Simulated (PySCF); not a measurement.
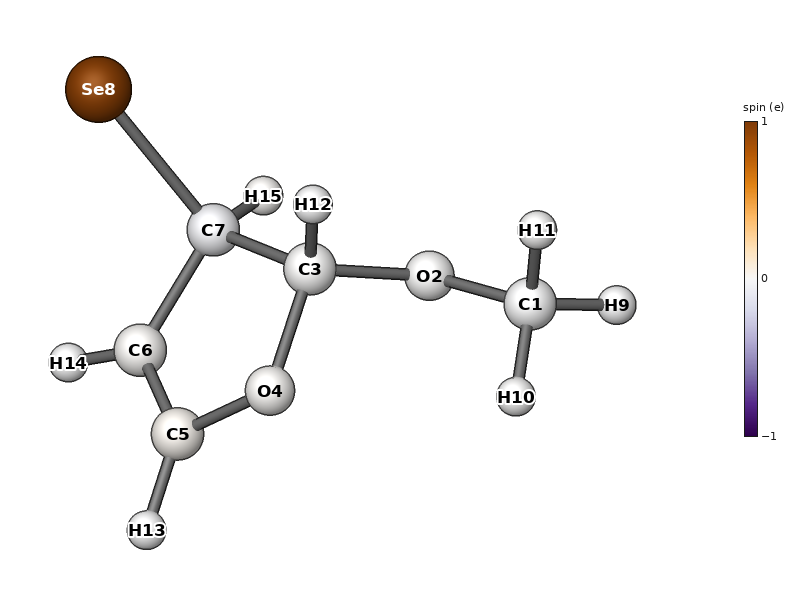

Atoms are coloured by their Mulliken spin populations. Charge 0, doublet. Computed geometry: GFN2-xTB optimisation. No frequency run is at hand to confirm it as a minimum. Properties computed with UKS B3LYP, def2-TZVP-core on Se, pcH-1 on C H O, non-relativistic (PySCF 2.14.0).

**Which atom carries the largest spin population?**

Se8 (0.97 e).

**Which atom has the lowest spin population?**

C7 (−0.03 e); a negative value comes from spin polarisation.

Give the Mulliken spin populations atom by atom.

| atom | value (e) |
| --- | --- |
| C1 | 0.00 |
| O2 | 0.00 |
| C3 | 0.00 |
| O4 | 0.01 |
| C5 | 0.03 |
| C6 | 0.01 |
| C7 | −0.03 |
| Se8 | 0.97 |
| H9 | 0.00 |
| H10 | 0.00 |
| H11 | 0.00 |
| H12 | 0.00 |
| H13 | 0.00 |
| H14 | 0.00 |
| H15 | 0.01 |

The run warned: orbitally degenerate or nearly so: second-order g, spin-orbit hyperfine and D do not apply.

Mulliken values depend strongly on the basis set. The geometry is semi-empirical. Around Se such bond lengths and angles can be off by a tenth of an ångström or more and by several degrees, and values that hang on the shape move with them.

The PySCF run behind this (15 atoms in its input) took 4.3 min of wall time on one thread of Arm Neoverse V1, with a peak memory of 1.4 GiB. The host was shared with other jobs, which can slow a run.
